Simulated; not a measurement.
# HfB₂/SiC/ZrB₂, plane by plane

A film of SiC between HfB₂ and ZrB₂, with empty space beyond the electrodes. The atoms were relaxed with PBE.

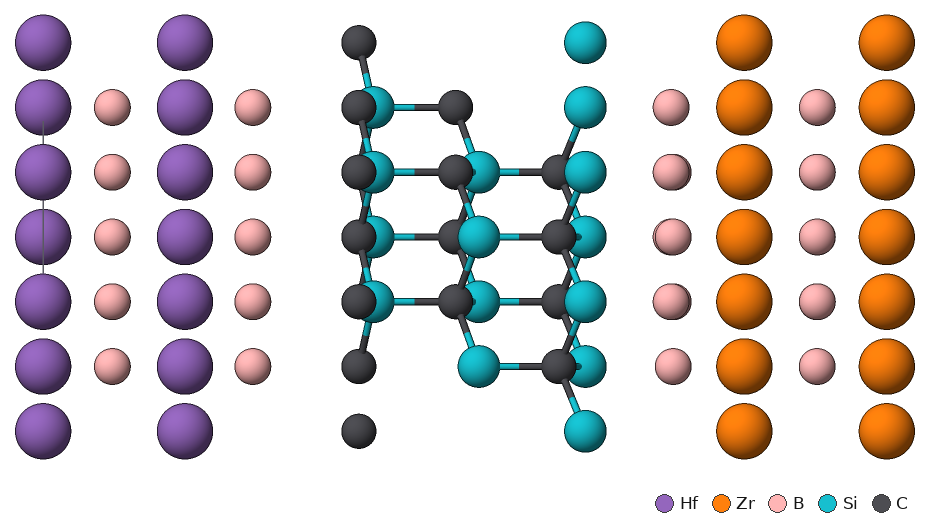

SiC has the zinc-blende structure here. Left to right the picture shows four planes of HfB₂, six planes that each hold Si or C, and four planes of ZrB₂. From its first to its last plane the SiC film measures 5.51 Å. Next to it the electrodes' nearest planes stand 2.58 Å away on the left and 2.11 Å on the right. To share one net in the plane, the materials are stretched (+) or compressed (−) along the interface: SiC by +1.7 % and ZrB₂ by −0.9 %.

```
plane  atoms  distance to the next (Å)
    1   1 Hf                      1.68
    2    2 B                      1.77
    3   1 Hf                      1.65
    4    2 B                      2.58
    5    1 C                      0.35
    6   1 Si                      2.00
    7    1 C                      0.57
    8   1 Si                      1.94
    9    1 C                      0.65
   10   1 Si                      2.11
   11    2 B                      1.76
   12   1 Zr                      1.77
   13    2 B                      1.69
   14   1 Zr
```

Run time: 2.2 min on 4 threads of Arm Neoverse N1, shared host (relaxation of atoms, PBE, Hf2Zr2Si3B8C3, 18 atoms, k-mesh 8×8×1, cutoff 420 eV).
